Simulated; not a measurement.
## Electronic structure of C2H5NSi in real space

Input

```
crystal:
  periodic: [false, false, false]
  atoms:
    - {symbol: Si, position_ang: [0.431831, 1.051844, -0.959372]}
    - {symbol: C, position_ang: [-0.171444, -0.162938, 0.266980]}
    - {symbol: C, position_ang: [-0.755336, -0.652594, 1.295033]}
    - {symbol: N, position_ang: [-0.399758, -1.701840, 0.349808]}
    - {symbol: H, position_ang: [1.887546, 0.847962, -1.172031]}
    - {symbol: H, position_ang: [0.183130, 2.419981, -0.441825]}
    - {symbol: H, position_ang: [-0.277919, 0.846547, -2.246842]}
    - {symbol: H, position_ang: [-1.286491, -0.567355, 2.227565]}
    - {symbol: H, position_ang: [0.476941, -2.127910, 0.663584]}
basis:
  gaussian: {orbitals: def2-TZVPP}
hamiltonian: {xc: pbe0, dispersion: d4}
output: {orbitals: {seedname: orbitals}}
```

Run with:

```sh
dft run in.yaml --threads 2 --pin off --events-out ev --progress --plain --max-ram 4352MiB
```

Geometry: PBE0-D4/def2-TZVP.

These are results of an electronic-structure code, RKS PBE0-D4/def2-TZVPP, not measurements.

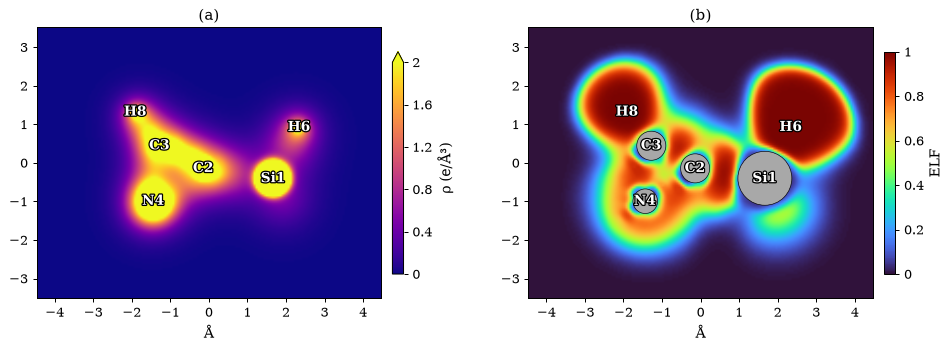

Figure 1. (a) electron density; (b) ELF on the plane of atoms C2, C3 and H8. Grey discs cover the atomic cores in the ELF map.

> Interpret the plot.

Atoms in the plane: Si, C, N and H. C–C (1.28 Å): ρ is about 2.5 e/Å³ halfway; the ELF peaks at about 0.85 between the atoms; a multiple bond. C–N (1.46 Å): the density is about 1.8 e/Å³ at the midpoint; the ELF peaks at about 0.80 between the atoms (a shared electron pair). C–Si (1.83 Å): ρ at the midpoint is about 0.98 e/Å³; the ELF peaks at about 0.95 between the atoms: a shared electron pair. C–N (1.56 Å): the density is about 1.5 e/Å³ at the midpoint; the ELF peaks at about 0.80 between the atoms; a shared electron pair. C–H (1.08 Å): the density is about 2.1 e/Å³ at the midpoint; the ELF climbs to about 1 towards the hydrogen, as it does in any bond to H; an ordinary covalent bond to hydrogen.

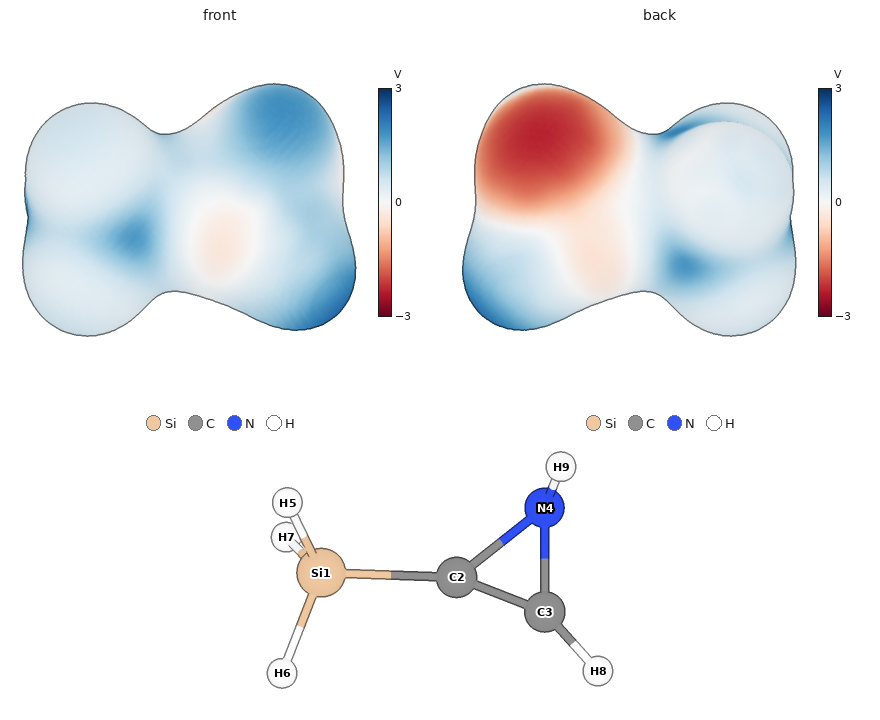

Figure 2. The molecular electrostatic potential painted on the density surface at 0.004 e/bohr³, seen from the front and from behind; red is negative and blue positive. The bare structure is drawn below in the same view.

> Where is the surface potential most negative and most positive?

The most negative region (about −2.3 V) lies over N4, the most positive (about +2.2 V) over Si1 and H8. N4 is a likely acceptor of a hydrogen bond.

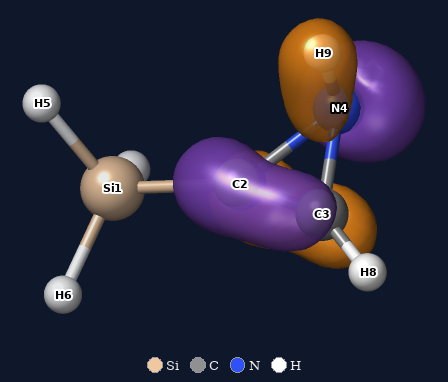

Figure 3. The HOMO at ±0.2 Å⁻³ᐟ² (orange and purple are the two phases), seen at an oblique angle.

> Where does this orbital lie, and at what energy?

It lies mainly on N4 (about 45 %), C2 (about 25 %), C3 (about 20 %) and H9 (about 5 %). Its energy is −6.20 eV.

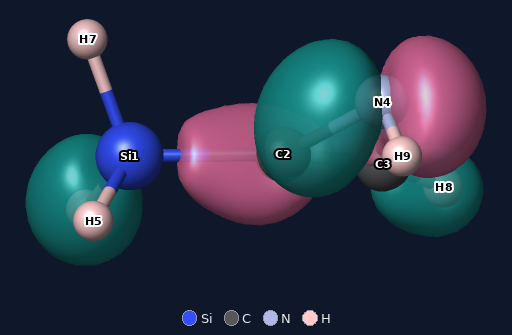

Figure 4. The HOMO−1 at ±0.15 Å⁻³ᐟ² (teal and pink are the two phases), seen from one side.

> What is the character of this orbital?

By Hirshfeld shares it lies mainly on N4 (about 40 %), C2 (about 20 %), Si1 (about 10 %), C3 (about 10 %) and H6 (about 10 %). Its energy is −8.94 eV.

The PBE0-D4/def2-TZVPP single point behind this (9 atoms in its input) took 3 s of wall time on 2 threads of Arm Neoverse V1. The host was shared, and the program was a development build.
